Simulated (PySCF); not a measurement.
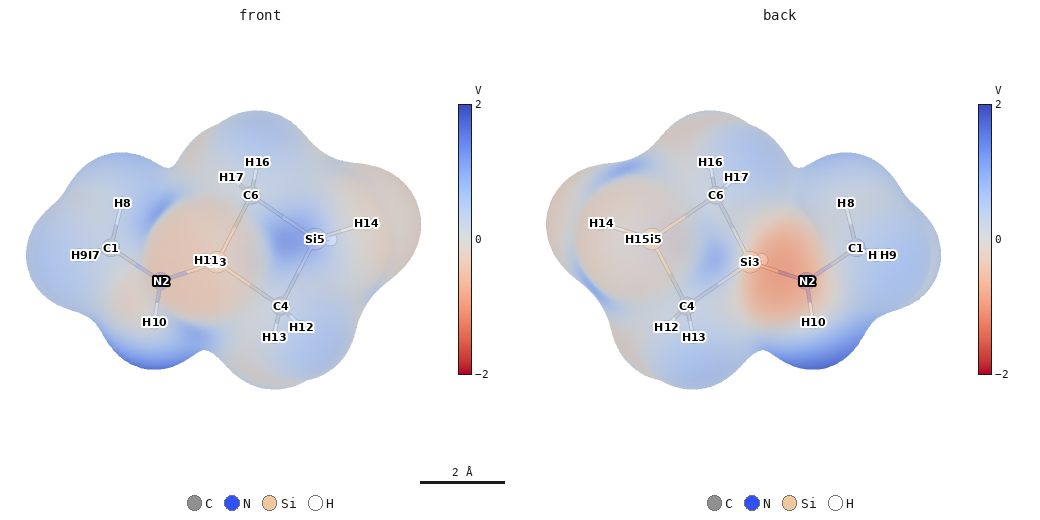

The picture shows: C₃H₁₁NSi₂ (SMILES CN[SiH]1C[SiH2]C1). The electrostatic potential painted on the density surface at 0.002 e/bohr³, seen from the front and from behind; red is negative and blue positive.

Geometry: PBE0-D3(BJ)/def2-SVP.

These are results of PySCF, CAM-B3LYP/def2-SVPD, SCF density, gas phase, not measurements.

```yaml
atoms:
  - { symbol: C, position_ang: [2.5910, -0.3160, -0.5035] }
  - { symbol: N, position_ang: [1.4483, 0.5607, -0.4115] }
  - { symbol: Si, position_ang: [0.1219, 0.3206, 0.6766] }
  - { symbol: C, position_ang: [-1.3634, 1.3927, 0.1821] }
  - { symbol: Si, position_ang: [-2.3077, -0.2297, -0.1548] }
  - { symbol: C, position_ang: [-0.8060, -1.2995, 0.3273] }
  - { symbol: H, position_ang: [3.0304, -0.2996, -1.5154] }
  - { symbol: H, position_ang: [2.2776, -1.3556, -0.3135] }
  - { symbol: H, position_ang: [3.4013, -0.0854, 0.2157] }
  - { symbol: H, position_ang: [1.6425, 1.5183, -0.6852] }
  - { symbol: H, position_ang: [0.4647, 0.4496, 2.1364] }
  - { symbol: H, position_ang: [-1.7843, 2.0249, 0.9780] }
  - { symbol: H, position_ang: [-1.2015, 2.0140, -0.7123] }
  - { symbol: H, position_ang: [-3.4990, -0.4251, 0.7299] }
  - { symbol: H, position_ang: [-2.7411, -0.3946, -1.5776] }
  - { symbol: H, position_ang: [-0.9568, -1.9708, 1.1857] }
  - { symbol: H, position_ang: [-0.3933, -1.8847, -0.5091] }
```

Question: Describe the electrostatic potential map.

Answer: The most negative region (about −0.9 V, or −21 kcal/mol for a unit charge) lies over N2, the most positive (about +1.6 V, or +37 kcal/mol for a unit charge) over H10.

Question: What dipole moment does the calculation give?

Answer: Its dipole moment is 1.28 D.

Time and hardware: the TDDFT CAM-B3LYP/def2-SVPD run behind this (17 atoms in its input) took 48 s of wall time on one thread of Arm Neoverse V1, with a peak memory of 1 GiB. The host was shared, so the time is rough.
